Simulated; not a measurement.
# Mg: what a guessed cell relaxes into

The task: take a trial cell of Mg to zero force and stress.

Program: an electronic-structure code. Level of theory: DFT PBE, scalar-relativistic, plane waves, PAW. These are calculated values, not measurements.

## Step 1: The structure to begin with

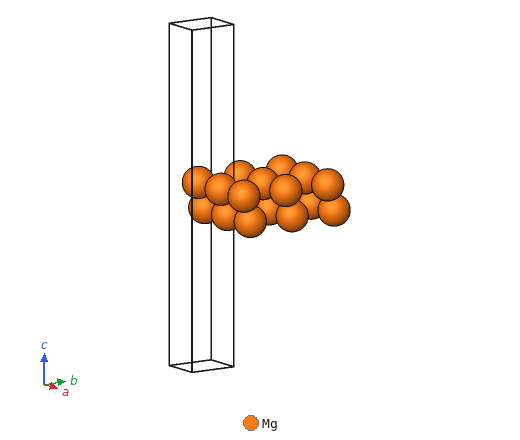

The starting structure, seen slightly off an axis (magnesium orange). 3×3×1 cells are drawn.

As a file:

```xyz
2
Lattice="3.0470 0.0000 0.0000 -1.5235 2.6388 0.0000 0.0000 0.0000 16.0000" Properties=species:S:1:pos:R:3 pbc="T T F"
Mg    0.0000    1.7592    7.3131
Mg    1.5235    0.8796    8.6869
```

A structure generator made this guess: random sheet by layer group and Wyckoff sites. Its size is a rough estimate.

Only a and b are periodic; c spans vacuum, so the box's volume, pressure and space group aren't properties of the sheet.

## Step 2: Probe: one point on a coarse mesh

input.yaml reads:

```yaml
crystal:
  lattice:
    - [3.047039, 0.0, 0.0]
    - [-1.523519, 2.638813, 0.0]
    - [0.0, 0.0, 16.0]
  atoms:
    - { symbol: Mg, position: [0.33333333, 0.66666667, 0.45707001] }
    - { symbol: Mg, position: [0.66666667, 0.33333333, 0.54292999] }
  periodic: [true, true, false]
basis:
  ecutwfc: 420
kpoints:
  mp_grid: { grid: [6, 6, 1] }
hamiltonian:
  xc: pbe
scf:
  occupations: { method: gaussian, width: 0.1 }
  lower_state_search: "off"
output:
  forces: true
  stress: true
  eigenvalues: true
```

Started as:

```
dft run input.yaml --threads 1 --pin off --max-ram 2560MiB --backend cpu --events-out ev --progress --plain --runs-dir out
```

Standard output, cut to the lines that bear on the results:

```text
[...]
SCF converged after 6 iterations
Free energy (F): -3843.875814 eV
[...]
E sigma→0 (E₀):  -3843.869922 eV
Entropy (-TS):   -0.011784 eV (-5.892 meV/atom)
Fermi energy:    -3.550426 eV
[...]
--- Forces (eV/Å), atoms counted from 1 ---
  atom   1  Mg     0.00000000    -0.00000000    -6.54080861
  atom   2  Mg    -0.00000000     0.00000000     6.54080861
[...]
--- 2D stress c σ (N/m, compression-positive) ---
       15.602707       0.000000       0.000000
        0.000000      15.602707       0.000000
        0.000000       0.000000       0.000000
  P = ½ c Tr σ = 15.6027 N/m
--- Band table (eV; the first three rows and the last of 7) ---
  k-point 0: bands = ["-79.2826", "-79.1507", "-46.1431", "-46.0222", "-46.0222", "-45.8944", "-45.8378", "-45.8378", "-10.7381", "-6.3354", "-2.8428", "-0.6072 (-0.6105°)", "0.0976", "0.6354"]
[...]
  ° read free of the cell's end (the report's vacuum.weakly_bound_levels)
```

Wall time 2.7 s (1 thread of Intel Xeon at 2.50GHz (Skylake/Cascade Lake), shared host); peak memory 0.38 GiB.

Read-out: largest force 6.54 eV/Å, gap on this mesh none (metal). A guess like this is first relaxed loosely on the coarse mesh.

## Step 3: A loose first relaxation

Edit input.yaml of step 2 so:

```diff
@@ -22 +22,6 @@
   eigenvalues: true
+relax:
+  adjacent_minimum: "off"
+  f_tol: 0.04
+  max_steps: 70
+  cell: { stress_2d_tol: 0.16 }
```

Started as:

```
dft run input.yaml --threads 1 --pin off --max-ram 2560MiB --backend cpu --events-out ev --progress --plain --runs-dir out
```

Standard output:

```text
Warning: crystal.periodic: the lattice vector that does not repeat stood 0.000° off the slab's normal, 16.000 Å along it as the deck builds it. The run solves the slab on a vector along the normal, 26.548 Å long, with every atom where it was (on the deck's vector they left 14.63 Å outside them, and the widest stretch free of ions among them is 1.37 Å). A fractional position that the run reports is one of the run's cell, which starts as this one, and not of the deck's: it goes into a deck with that cell's vectors. The slab on that cell runs as it stands in a deck that lists each atom with its symbol and moment, types crystal.periodic and leaves out crystal.checkpoint, crystal.saddle_side, crystal.structure_sha256, crystal.space_group, crystal.setting, crystal.reduce_to_primitive, crystal.supercell, crystal.defects and each atom's wyckoff. Where those keys changed the vectors of the plane, lay the indices of each lattice_plane and lattice_line anew on these rows. Along the normal they count this vector already. An outside_sphere can name other atoms there (type this run's as sites). In the order of the run's atom list the slab is: crystal.lattice: [[3.047039, 0.0, 0.0], [-1.523519, 2.638813, 0.0], [0.0, -0.0, 26.54751936]]; position: [0.33333333, 0.6666666700000001, 0.27547282519431604]; position: [0.6666666699999999, 0.33333333000000004, 0.32722002090669156];
Warning: RAYON_NUM_THREADS=1 ignored (pool sized by the plan → 1); use --threads N
crystal.periodic: the lattice vector that does not repeat stood 0.000° off the slab's normal, 16.000 Å along it as the deck builds it. The run solves the slab on a vector along the normal, 26.548 Å long, with every atom where it was (on the deck's vector they left 14.63 Å outside them, and the widest stretch free of ions among them is 1.37 Å). A fractional position that the run reports is one of the run's cell, which starts as this one, and not of the deck's: it goes into a deck with that cell's vectors. The slab on that cell runs as it stands in a deck that lists each atom with its symbol and moment, types crystal.periodic and leaves out crystal.checkpoint, crystal.saddle_side, crystal.structure_sha256, crystal.space_group, crystal.setting, crystal.reduce_to_primitive, crystal.supercell, crystal.defects and each atom's wyckoff. Where those keys changed the vectors of the plane, lay the indices of each lattice_plane and lattice_line anew on these rows. Along the normal they count this vector already. An outside_sphere can name other atoms there (type this run's as sites). In the order of the run's atom list the slab is: crystal.lattice: [[3.047039, 0.0, 0.0], [-1.523519, 2.638813, 0.0], [0.0, -0.0, 26.54751936]]; position: [0.33333333, 0.6666666700000001, 0.27547282519431604]; position: [0.6666666699999999, 0.33333333000000004, 0.32722002090669156];
Engine: dft, x86_64-unknown-linux-gnu
Pseudopotentials: kind: paw
Pseudopotential: Mg, paw, valence charge 10, recommended cutoff 420 eV (normal), Mg.paw
Functional definition: PBE
  parameter kappa = 0.804
  parameter beta = 0.06672455060314922
  exchange = pbe_x(kappa = kappa, mu = beta*pi^2/3)
  correlation = pbe_c(beta = beta)
Crystal: 2 atoms, lattice volume = 213.457 Å³
Basis set: ecut = 420 eV, 4133 PW (Γ), exchange–correlation on 48×48×360 points (8 copies of the dense FFT grid, shifted against one another)
Bands: 14, of which v1, the nominal top of the filled ones, is band 10 counted from 1 (9 counted from 0)
Symmetry: 12 space group operations
Space group: P-3m1 (ITA 164), of the structure as read, at distance tolerance 6.0e-5 Å
k-points: 7 of 36
Non-local potential: Mg, projectors of the file, l = 0: 3, l = 1: 2, l = 2: 1
PAW form: soft (Blöchl's): semilocal exchange-correlation on the pseudo side does not see the compensation charge
PAW one-centre angular grid: Mg, 110 points (default); XC on 64 Gauss nodes
Initial density: superposition of atomic densities (neutral atoms: chi_scale 0, normalization atom), corrected by the library's trained network
Initial wavefunctions: pseudopotential atomic-orbital guess
Functional: x = pbe(κ = 0.804, μ = 0.2195149727645171), c = pbe(β = 0.06672455060314922)
SCF iter   1: F=—  HF=-3843.877893 eV  |F-HF|=—  |Δ(HF+E_count)|=         —  Δρ=8.65e-4  dr2=9.25e-3  ethr=1.77e-3  ⟨swp⟩=11.3  Hψ=834  notcnv=0
preconditioner: auto → LDOS  [insulator: Δε(μ)=0.886 eV  Ē_g=6.404 eV  σ=0.100 eV  W_gap=0.83  n_scr=14 (ndim 8)  ℏωp=5.1 eV  f_vac=0.760  D(μ)=2.36/eV (n_scr^D=10)  ε∞_Penn≈1.6  β→1.0]
SCF iter   2: F=—  HF=-3843.875751 eV  |F-HF|=—  |Δ(HF+E_count)|=   2.14e-3  Δρ=3.12e-4  dr2=6.89e-4  ethr=4.63e-5  ⟨swp⟩=3.7  Hψ=254  notcnv=0
SCF iter   3: F=—  HF=-3843.875799 eV  |F-HF|=—  |Δ(HF+E_count)|=   4.82e-5  Δρ=1.60e-4  dr2=2.57e-5  ethr=3.44e-6  ⟨swp⟩=3.1  Hψ=175  notcnv=0
SCF iter   4: F=—  HF=-3843.875805 eV  |F-HF|=—  |Δ(HF+E_count)|=   6.32e-6  Δρ=3.77e-5  dr2=2.12e-6  ethr=1.29e-7  ⟨swp⟩=2.6  Hψ=175  notcnv=0
SCF iter   5: F=—  HF=-3843.875813 eV  |F-HF|=—  |Δ(HF+E_count)|=   8.14e-6  Δρ=7.79e-6  dr2=3.82e-7  ethr=1.06e-8  ⟨swp⟩=3.3  Hψ=185  notcnv=0
iter 6 did not close the SCF: its close was put off until two iterations running show no level that it waits for move by more than its bar (scf_convergence_deferred on its scf_iter line)
SCF iter   6: F=-3843.875814 eV  HF=-3843.875814 eV  |F-HF|=4.01e-8  |Δ(HF+E_count)|=   4.52e-7  Δρ=1.64e-6  dr2=6.54e-9  ethr=5.00e-10  ⟨swp⟩=11.3  Hψ=586  notcnv=0
iter 7 did not close the SCF: its close was put off until two iterations running show no level that it waits for move by more than its bar (scf_convergence_deferred on its scf_iter line)
SCF iter   7: F=-3843.875814 eV  HF=-3843.875814 eV  |F-HF|=4.40e-9  |Δ(HF+E_count)|=   3.86e-8  Δρ=3.74e-7  dr2=3.54e-10  ethr=3.27e-11  ⟨swp⟩=3.3  Hψ=380  notcnv=0
SCF iter   8: F=-3843.875814 eV  HF=-3843.875814 eV  |F-HF|=9.43e-10  |Δ(HF+E_count)|=   3.53e-9  Δρ=6.89e-8  dr2=6.22e-12  ethr=1.77e-12  ⟨swp⟩=2.7  Hψ=307  notcnv=0
SCF 1 converged in 8 iterations: F = -3843.875814 eV  dr2 = 6.22e-12
relax step   1: F+E_penalty+E_count = -3843.87581382 eV  Δ(F+E_penalty+E_count) = +0.000e0 eV  max|allowed force component| = 6.541e0 eV/Å  Δτ_max = 0.0000 Å  P = +15.603 N/m  Ω = 213.457 Å³  fix = [c, alpha, beta]  reactions: c +0.000 N/m  (8 SCF iters, dr2 threshold 1.00e-7 eV, accepted)
Crystal: 2 atoms, lattice volume = 228.044 Å³
Basis set: ecut = 420 eV, 4421 PW (Γ), exchange–correlation on 48×48×360 points (8 copies of the dense FFT grid, shifted against one another)
Initial density: handed on by an earlier stage of this run
Initial wavefunctions: those handed on with the density
iter 1 solved again at ethr=2.02e-4 eV; its pass at ethr=3.10e-3 eV (dr2=4.04e-2 eV) is discarded
SCF iter   1: F=—  HF=-3845.518330 eV  |F-HF|=—  |Δ(HF+E_count)|=         —  Δρ=2.56e-3  dr2=3.86e-2  ethr=2.02e-4  ⟨swp⟩=1.9  Hψ=832  notcnv=0
preconditioner: auto → LDOS  [insulator: Δε(μ)=0.215 eV  Ē_g=5.717 eV  σ=0.100 eV  W_gap=0.81  n_scr=14 (ndim 8)  ℏωp=4.9 eV  f_vac=0.761  D(μ)=2.41/eV (n_scr^D=10)  ε∞_Penn≈1.7  β→1.0]
SCF iter   2: F=—  HF=-3845.504643 eV  |F-HF|=—  |Δ(HF+E_count)|=   1.37e-2  Δρ=7.94e-4  dr2=1.49e-3  ethr=1.93e-4  ⟨swp⟩=2.3  Hψ=142  notcnv=0
SCF iter   3: F=—  HF=-3845.506191 eV  |F-HF|=—  |Δ(HF+E_count)|=   1.55e-3  Δρ=2.47e-4  dr2=4.14e-4  ethr=7.46e-6  ⟨swp⟩=3.9  Hψ=197  notcnv=0
SCF iter   4: F=—  HF=-3845.506221 eV  |F-HF|=—  |Δ(HF+E_count)|=   2.99e-5  Δρ=6.32e-5  dr2=8.58e-6  ethr=2.07e-6  ⟨swp⟩=2.4  Hψ=156  notcnv=0
SCF iter   5: F=—  HF=-3845.506231 eV  |F-HF|=—  |Δ(HF+E_count)|=   1.02e-5  Δρ=2.00e-5  dr2=3.83e-7  ethr=4.29e-8  ⟨swp⟩=2.4  Hψ=177  notcnv=0
iter 6 did not close the SCF: its close was put off until two iterations running show no level that it waits for move by more than its bar (scf_convergence_deferred on its scf_iter line)
SCF iter   6: F=-3845.506232 eV  HF=-3845.506232 eV  |F-HF|=2.38e-7  |Δ(HF+E_count)|=   2.46e-7  Δρ=4.08e-6  dr2=3.42e-8  ethr=1.00e-9  ⟨swp⟩=10.0  Hψ=541  notcnv=0
iter 7 did not close the SCF: its close was put off until two iterations running show no level that it waits for move by more than its bar (scf_convergence_deferred on its scf_iter line)
SCF iter   7: F=-3845.506232 eV  HF=-3845.506232 eV  |F-HF|=1.93e-8  |Δ(HF+E_count)|=   2.28e-7  Δρ=7.79e-7  dr2=1.33e-9  ethr=1.71e-10  ⟨swp⟩=3.1  Hψ=365  notcnv=0
SCF iter   8: F=-3845.506232 eV  HF=-3845.506232 eV  |F-HF|=7.08e-10  |Δ(HF+E_count)|=   1.89e-8  Δρ=8.82e-8  dr2=1.31e-11  ethr=6.66e-12  ⟨swp⟩=2.0  Hψ=294  notcnv=0
SCF 2 converged in 8 iterations: F = -3845.506232 eV  dr2 = 1.31e-11
relax step   2: F+E_penalty+E_count = -3845.50623183 eV  Δ(F+E_penalty+E_count) = -1.630e0 eV  max|allowed force component| = 3.661e0 eV/Å  Δτ_max = 0.1243 Å  P = +7.307 N/m  Ω = 228.044 Å³  energy of the carried Pulay correction = -1.061e-4 eV  fix = [c, alpha, beta]  reactions: c +0.000 N/m  (8 SCF iters, dr2 threshold 2.00e-7 eV, accepted)
Crystal: 2 atoms, lattice volume = 234.311 Å³
Basis set: ecut = 420 eV, 4625 PW (Γ), exchange–correlation on 48×48×360 points (8 copies of the dense FFT grid, shifted against one another)
iter 1 solved again at ethr=9.37e-4 eV; its pass at ethr=3.10e-3 eV (dr2=1.87e-1 eV) is discarded
SCF iter   1: F=—  HF=-3846.484820 eV  |F-HF|=—  |Δ(HF+E_count)|=         —  Δρ=3.75e-3  dr2=1.80e-1  ethr=9.37e-4  ⟨swp⟩=1.4  Hψ=851  notcnv=0
preconditioner: auto → LDOS  [insulator: Δε(μ)=0.114 eV  Ē_g=5.322 eV  σ=0.100 eV  W_gap=0.56  n_scr=14 (ndim 8)  ℏωp=4.9 eV  f_vac=0.744  D(μ)=4.36/eV (n_scr^D=14)  ε∞_Penn≈1.8  β→1.0]
SCF iter   2: F=—  HF=-3846.438727 eV  |F-HF|=—  |Δ(HF+E_count)|=   4.61e-2  Δρ=2.09e-3  dr2=1.69e-2  ethr=8.99e-4  ⟨swp⟩=2.9  Hψ=153  notcnv=0
SCF iter   3: F=—  HF=-3846.449953 eV  |F-HF|=—  |Δ(HF+E_count)|=   1.12e-2  Δρ=5.02e-4  dr2=1.21e-3  ethr=8.46e-5  ⟨swp⟩=3.1  Hψ=207  notcnv=0
SCF iter   4: F=—  HF=-3846.450821 eV  |F-HF|=—  |Δ(HF+E_count)|=   8.68e-4  Δρ=1.30e-4  dr2=1.14e-4  ethr=6.03e-6  ⟨swp⟩=2.1  Hψ=115  notcnv=0
SCF iter   5: F=—  HF=-3846.450873 eV  |F-HF|=—  |Δ(HF+E_count)|=   5.19e-5  Δρ=2.82e-5  dr2=6.49e-6  ethr=5.68e-7  ⟨swp⟩=2.0  Hψ=113  notcnv=0
SCF iter   6: F=—  HF=-3846.450872 eV  |F-HF|=—  |Δ(HF+E_count)|=   1.20e-6  Δρ=1.38e-5  dr2=9.57e-7  ethr=3.25e-8  ⟨swp⟩=3.0  Hψ=179  notcnv=0
SCF iter   7: F=-3846.450872 eV  HF=-3846.450872 eV  |F-HF|=2.32e-7  |Δ(HF+E_count)|=   2.55e-7  Δρ=3.05e-6  dr2=2.86e-8  ethr=1.00e-9  ⟨swp⟩=10.0  Hψ=620  notcnv=0
SCF 3 converged in 7 iterations: F = -3846.450872 eV  dr2 = 2.86e-8
relax step   3: F+E_penalty+E_count = -3846.45087229 eV  Δ(F+E_penalty+E_count) = -9.446e-1 eV  max|allowed force component| = 1.374e0 eV/Å  Δτ_max = 0.1825 Å  P = +2.131 N/m  Ω = 234.311 Å³  energy of the carried Pulay correction = -1.495e-4 eV  fix = [c, alpha, beta]  reactions: c +0.000 N/m  (7 SCF iters, dr2 threshold 2.00e-7 eV, accepted)
[... 14 lines left out ...]
relax step   4: F+E_penalty+E_count = -3846.77200031 eV  Δ(F+E_penalty+E_count) = -3.211e-1 eV  max|allowed force component| = 5.097e-1 eV/Å  Δτ_max = 0.2000 Å  P = -0.797 N/m  Ω = 231.203 Å³  energy of the carried Pulay correction = -1.281e-4 eV  fix = [c, alpha, beta]  reactions: c -0.000 N/m  (9 SCF iters, dr2 threshold 2.00e-7 eV, accepted)
Crystal: 2 atoms, lattice volume = 220.304 Å³
Basis set: ecut = 420 eV, 4277 PW (Γ), exchange–correlation on 48×48×360 points (8 copies of the dense FFT grid, shifted against one another)
iter 1 solved again at ethr=5.13e-4 eV; its pass at ethr=3.10e-3 eV (dr2=1.03e-1 eV) is discarded
SCF iter   1: F=—  HF=-3846.975400 eV  |F-HF|=—  |Δ(HF+E_count)|=         —  Δρ=2.69e-3  dr2=9.71e-2  ethr=5.13e-4  ⟨swp⟩=1.6  Hψ=861  notcnv=0
preconditioner: auto → LDOS  [insulator: Δε(μ)=0.511 eV  Ē_g=5.475 eV  σ=0.100 eV  W_gap=0.75  n_scr=14 (ndim 8)  ℏωp=5.0 eV  f_vac=0.709  D(μ)=3.00/eV (n_scr^D=12)  ε∞_Penn≈1.8  β→1.0]
SCF iter   2: F=—  HF=-3846.947953 eV  |F-HF|=—  |Δ(HF+E_count)|=   2.74e-2  Δρ=1.44e-3  dr2=5.15e-3  ethr=4.86e-4  ⟨swp⟩=2.6  Hψ=145  notcnv=0
SCF iter   3: F=—  HF=-3846.951561 eV  |F-HF|=—  |Δ(HF+E_count)|=   3.61e-3  Δρ=4.01e-4  dr2=6.83e-4  ethr=2.57e-5  ⟨swp⟩=3.6  Hψ=199  notcnv=0
SCF iter   4: F=—  HF=-3846.951900 eV  |F-HF|=—  |Δ(HF+E_count)|=   3.39e-4  Δρ=9.69e-5  dr2=2.71e-5  ethr=3.41e-6  ⟨swp⟩=2.0  Hψ=108  notcnv=0
SCF iter   5: F=—  HF=-3846.951945 eV  |F-HF|=—  |Δ(HF+E_count)|=   4.47e-5  Δρ=2.49e-5  dr2=1.02e-6  ethr=1.36e-7  ⟨swp⟩=3.0  Hψ=166  notcnv=0
SCF iter   6: F=-3846.951946 eV  HF=-3846.951946 eV  |F-HF|=2.09e-7  |Δ(HF+E_count)|=   1.41e-6  Δρ=4.84e-6  dr2=4.23e-8  ethr=1.00e-9  ⟨swp⟩=10.1  Hψ=569  notcnv=0
SCF 5 converged in 6 iterations: F = -3846.951946 eV  dr2 = 4.23e-8
relax step   5: F+E_penalty+E_count = -3846.95194631 eV  Δ(F+E_penalty+E_count) = -1.799e-1 eV  max|allowed force component| = 2.559e-1 eV/Å  Δτ_max = 0.1654 Å  P = -0.859 N/m  Ω = 220.304 Å³  energy of the carried Pulay correction = -5.068e-5 eV  fix = [c, alpha, beta]  reactions: c -0.000 N/m  (6 SCF iters, dr2 threshold 2.00e-7 eV, accepted)
Step failed. What follows is not a result of the run: it is the report of the last solve that finished, which converged after 6 SCF iterations.
Free energy (F): -3846.951946 eV
Harris-Foulkes:  -3846.951946 eV  (|F-HF|=2.09e-7)
Internal energy: -3846.936888 eV  (E = F + TS)
E sigma→0 (E₀):  -3846.944417 eV
Entropy (-TS):   -0.015058 eV (-7.529 meV/atom)
Fermi energy:    -4.087899 eV
--- Per-component energies (eV) ---
  E_band       = -908.966321
  E_kinetic    = 148.721874
  E_local      = -25064.088120  (includes V_loc(G=0)·N_el)
  E_nonlocal   = 191.631790
  E_hartree    = 11971.815848
  E_xc         = -55.819601
  E_vxc        = -71.956634  (∫ρ·V_xc dr)
  E_paw        = -585.215599  (= ΣΔE_a)
  E_vpaw       = -56.904490  (= ΣTr[D̂ρ^β])
  E_aug_tail   = -0.000002  (compensation charges beyond the density's cutoff)
  E_ewald      = 9546.016921
  E_smearing   = -0.015058  (= −TS)
  E_closure    = 0.000000  (closes the sum)
  Σ components = -3846.951946   (vs F -3846.951946, Δ=0.00e0)
--- Forces (eV/Å), atoms counted from 1 ---
  atom   1  Mg    -0.00000000    -0.00000000    -0.25593959
  atom   2  Mg     0.00000000     0.00000000     0.25593959
  max |Σ_I F_I| component: 0.00e0 eV/Å
--- 2D stress c σ (N/m, compression-positive) ---
       -0.862263      -0.000000       0.000000
       -0.000000      -0.862263      -0.000000
        0.000000      -0.000000      -0.000000
  P = ½ c Tr σ = -0.8623 N/m
--- Band table (eV; the first three rows and the last of 7) ---
  k-point 0: bands = ["-80.1284", "-80.1273", "-46.9128", "-46.8994", "-46.8533", "-46.8533", "-46.8517", "-46.8517", "-10.2778", "-7.9496", "-4.8492", "-1.8403", "-0.4111", "0.2744"]
  k-point 1: bands = ["-80.1276", "-80.1266", "-46.9110", "-46.8992", "-46.8617", "-46.8602", "-46.8556", "-46.8537", "-9.6976", "-7.3727", "-4.3016", "-1.2860", "0.1604", "0.8422"]
  k-point 2: bands = ["-80.1259", "-80.1253", "-46.9071", "-46.8995", "-46.8783", "-46.8768", "-46.8600", "-46.8576", "-7.9822", "-5.6827", "-2.6628", "-1.3462", "0.4283", "0.9475"]
  k-point 6: bands = ["-80.1245", "-80.1245", "-46.9018", "-46.9018", "-46.8779", "-46.8758", "-46.8758", "-46.8745", "-3.7701", "-3.5860", "-3.5860", "-1.7587", "-0.5677", "-0.5677"]
  the weakly bound empty levels are not read free of the cell's end (walk_step)
End of that report.
Error: this geometry's ions and any external_charges that add to its thickness leave 10.16 Å inside the cut of a slab, less than keeps its energies, forces and levels apart from the length of the vector that does not repeat. The run stands on 26.5 Å: of a walk, start a new run from the last geometry that it wrote, on the cell written with it and without its state (checkpoint.read): that run sets the vector longer where half of it is under 11.4 Å longer than that thickness; else type it 30.1 Å high, and each fraction along it times the written length over the new; of a band, list its images (neb.initial_path)
```

Run time: 18 s. Hardware: 1 thread of Intel Xeon at 2.50GHz (Skylake/Cascade Lake), shared host; peak memory 0.39 GiB.

The program stopped on an error.

## Step 4: Coarse relaxation, continued

The last step of the unfinished run is taken as the new start.

input.yaml reads:

```yaml
crystal:
  lattice:
    - [3.0955227798, -2.933e-07, 0.0]
    - [-1.5477611359, 2.6808015119, 0.0]
    - [0.0, 0.0, 26.54751936]
  atoms:
    - { symbol: Mg, position: [0.3333333333, 0.6666666667, 0.2501511384] }
    - { symbol: Mg, position: [0.6666666667, 0.3333333333, 0.3525417077] }
  periodic: [true, true, false]
basis:
  ecutwfc: 420
kpoints:
  mp_grid: { grid: [6, 6, 1] }
hamiltonian:
  xc: pbe
scf:
  occupations: { method: gaussian, width: 0.1 }
  lower_state_search: "off"
output:
  forces: true
  stress: true
  eigenvalues: true
relax:
  adjacent_minimum: "off"
  f_tol: 0.04
  max_steps: 70
  cell: { stress_2d_tol: 0.16 }
```

Started as:

```
dft run input.yaml --threads 1 --pin off --max-ram 2560MiB --backend cpu --events-out ev --progress --plain --runs-dir out
```

Standard output, cut to the lines that bear on the results:

```text
[...]
relax step   4: F+E_penalty+E_count = -3846.97865259 eV  Δ(F+E_penalty+E_count) = +1.622e-5 eV  max|allowed force component| = 4.928e-3 eV/Å  Δτ_max = 0.0000 Å  P = -0.086 N/m  Ω = 237.756 Å³  fix = [c, alpha, beta]  reactions: c -0.000 N/m  stress off target by 8.58e-2 N/m on what of the [...]
SCF converged after 4 iterations
Free energy (F): -3846.978653 eV
[...]
E sigma→0 (E₀):  -3846.971160 eV
[...]
  cell:  # Å, volume = 237.7562 Å³
    - [3.0643506404150056, -2.903434463854202e-7, 7.748680067146494e-84]
    - [-1.532175068762702, 2.653805645874231, -1.3383128374783625e-83]
    - [7.31843173828299e-83, -1.0370147475984075e-82, 29.236431241546345]
  atoms:
    - { symbol: Mg, position: [0.3333333333333333, 0.6666666666666666, 0.22403802741091447] }
    - { symbol: Mg, position: [0.6666666666666667, 0.33333333333333326, 0.323224388709029] }
```

It took 14 s on 1 thread of Intel Xeon at 2.50GHz (Skylake/Cascade Lake), shared host; peak memory 0.41 GiB.

[end of part 1 of 2]
